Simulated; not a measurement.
# Bands of 1T-NiCl₂ under WSi₂P₄ along high-symmetry lines by spin

1T-NiCl₂ under WSi₂P₄, with a = 3.429 Å in the plane. A PBE+U calculation by the program (a plane-wave cutoff of 420 eV and 18 × 18 × 1 k-points). The cell of 10 atoms carries a moment of 2.00 μB. Zero is the Fermi level, the same for both spins.

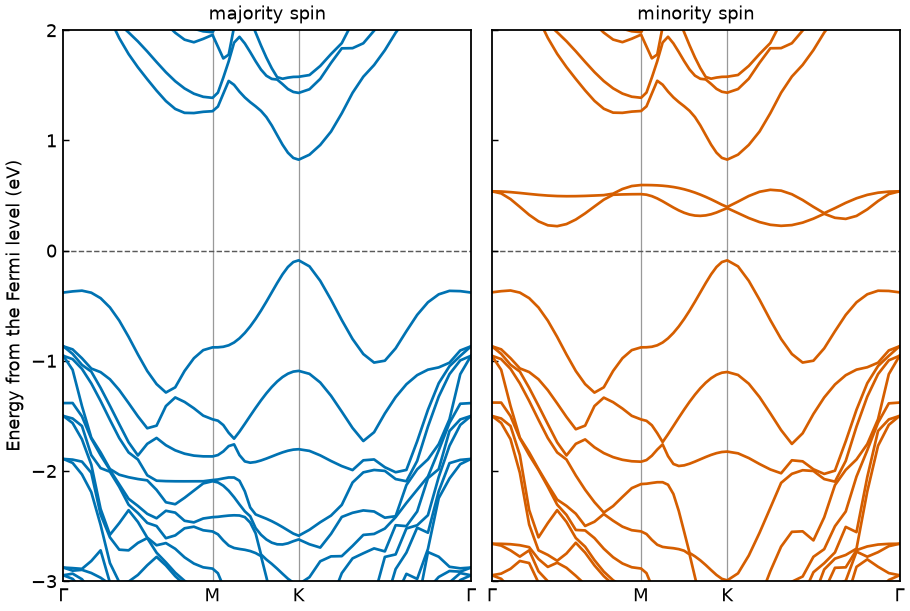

The majority spin has a gap of 0.91 eV at the Fermi level on these lines, from −0.09 to 0.83 eV. The minority spin has a gap of 0.31 eV at the Fermi level on these lines, from −0.09 to 0.22 eV. The bands are those of this one magnetic state; whether another order of the moments lies lower isn't tested here. Spin–orbit coupling is left out.

Cost of the run (SCF, bands and DOS, PBE+U-D3(BJ), spin-polarised, Si2NiP4WCl2, 10 atoms, k-mesh 18×18×1, cutoff 420 eV): 1.9 min of wall time on 4 threads of Arm Neoverse V2, shared host.
